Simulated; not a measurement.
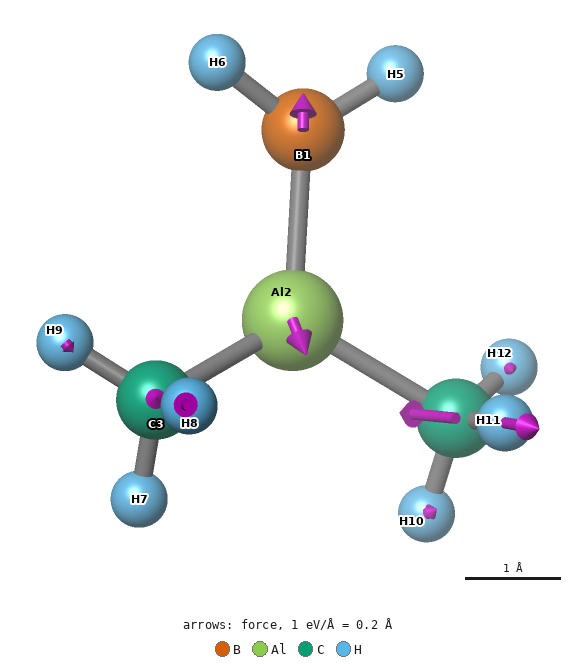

Starting geometry of C₂H₈AlB (coarse preliminary run) with the computed forces as purple arrows. The picture is a ball-and-stick view, seen at a tilt.

The start comes from a force field.

These are results of an electronic-structure code, RKS PBE-D4/def2-SVP, not measurements. Set-up: force threshold 0.03 eV/Å; at most 200 steps.

Question: What follows when this structure is relaxed?

Answer: It isn't relaxed: the largest force vector, on a C atom, is 4.89 eV/Å. The final displacements have little in common with the starting forces (cosine between the two patterns 0.08). The largest move after the best rigid fit is that of an H atom, 1.41 Å. By element the largest moves are H 1.41 Å, Al 0.27 Å, B 0.15 Å, C 0.10 Å. Some distances before and after: Al–B 2.006 → 2.124 Å, C–H 1.026 → 1.113 Å, C–H 1.182 → 1.114 Å, Al–C 2.023 → 1.981 Å. Among the angles between lasting bonds that change: Al–C–H 105.9° → 113.3°, Al–C–H 105.5° → 112.4°, H–C–H 113.8° → 106.9°. The energy falls by 18.1 kcal/mol in 12 accepted moves (14 points after the start). Largest force component: 4.7 eV/Å at the start, 0.0085 eV/Å at the end. The line search rejected the trial steps at points 11, 13 of the run, counted from 0. The forces were under the threshold at step 10 (counted from 0), but the run went on from there.

The run behind this (12 atoms in its input) took 22 s of wall time on 2 threads of Arm Neoverse V2. Launch command: `dft run in.yaml --threads 2 --pin off --events-out ev --progress --plain --max-ram 4352MiB`. The host was shared, so the time is rough. The program was a development build.
